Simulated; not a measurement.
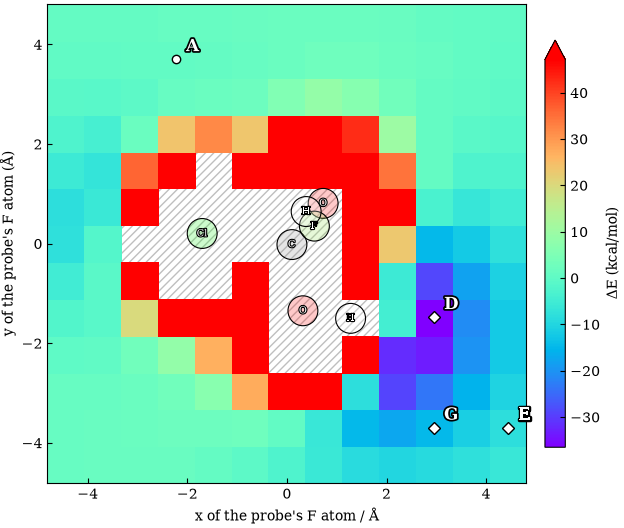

CH₂ClFO₂ (SMILES OC(O)(F)Cl) with the probe F-. The probe is moved over the molecule's main plane. Coordinates scanned: (1) x of the probe's F atom; (2) y of the probe's F atom. Nothing is relaxed (molecule and probe rigid). The grid has 13 × 13 points. At 21 points there is no value (left out of the scan, as a rule where atoms come close). All energies are given in kcal/mol relative to molecule and probe far apart, each relaxed in its own basis (no counterpoise correction). Energies and slopes of some neighbouring points disagree (a jump in structure or state, or too coarse a mesh). Method: RKS B3LYP-D4/def2-SVPD.

The picture shows one coloured cell a grid point, labelled circles for the molecule's atoms, projected on the plane, one colour for all values above the top of the scale, hatched blanks where no value was computed, lettered points.

Q: Rank the lettered points by energy, lowest first.

A: D (−37 kcal/mol), G (−15 kcal/mol), E (−8 kcal/mol), A (0.7 kcal/mol).

Time and hardware: the run behind this (8 atoms in its input) took 44 min of wall time on one thread of Arm Neoverse N1. The command was `dft run input.yaml --threads 1 --pin off --max-ram 2560MiB --backend cpu --events-out ev --progress --plain --runs-dir out`. The host was shared, and the program was a development build.
